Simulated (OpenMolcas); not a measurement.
# CHP (methylidynephosphane) at HF/ANO-R0 (sfX2C)

We compute the energy of CHP (methylidynephosphane). 

The results are computed with OpenMolcas 26.06.

**1. The structure to begin with**

CHP has 3 atoms, charge 0, and is taken as a singlet. SMILES: `C#P`. The shape is that of a GFN2-xTB optimisation.

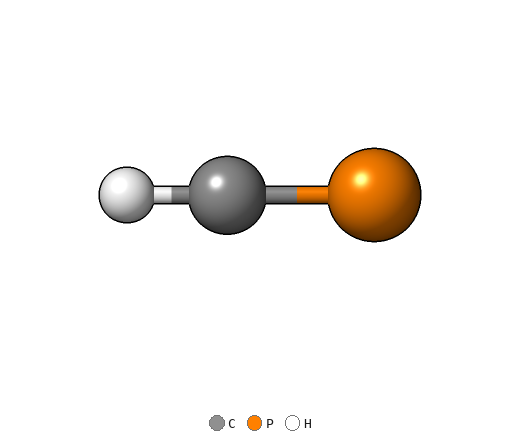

The structure, seen from a chosen angle (carbon grey, phosphorus orange, hydrogen white).

**2. A single-point energy at HF/ANO-R0 (sfX2C)**

Input file geom.xyz:

```xyz
3

C     -0.137100     0.059840    -0.066440
P      1.149220    -0.512680     0.574210
H     -1.012120     0.452840    -0.507770
```

Input file step1.inp:

```
* CHP Hartree-Fock
&gateway
coord
geom.xyz
basis
ANO-R0
group
NoSym
&seward
&scf
prorbitals
1 1
```

Launch:

```console
export MOLCAS_MEM=1860
pymolcas step1.inp > step1.log
```

The log of the run:

```text
--- Start Module: gateway ---
[...]
--- Stop Module: gateway /rc=_RC_ALL_IS_WELL_ ---
--- Start Module: seward ---
[...]
      Basis functions           15
--- Stop Module: seward /rc=_RC_ALL_IS_WELL_ ---
--- Start Module: scf ---
[...]
       Convergence after   9 Iterations
[...]
::    Total SCF energy                               -379.7791130722
[...]
      Total spin, S                                     0.0000000000
[...]
      Total electronic charge=   22.000000
      Total            charge=   -0.000000
[...]
      Dipole Moment (debye):
      Origin of the operator (angstrom)=    0.7487   -0.3343    0.3746
                   X= -5.1286E-01               Y=  2.3369E-01               Z= -2.6389E-01           Total=  6.2232E-01
      Quadrupole Moment (debye*angstrom):
[...]
--- Stop Module: scf /rc=_RC_ALL_IS_WELL_ ---
[...]
```

Wall time 1.9 s (1 thread of Arm Neoverse V1, shared host); peak memory 0.37 GiB.

**3. Summary of results**

At HF/ANO-R0 (sfX2C):

| quantity | value |
| --- | --- |
| total energy | -379.77911 Eh |
| dipole moment | 0.62 D |
| HOMO energy | -10.75 eV |
| LUMO energy | 3.44 eV |
| HOMO–LUMO gap | 14.19 eV |

Mulliken charges run from -0.66 on C1 to +0.33 on H3.
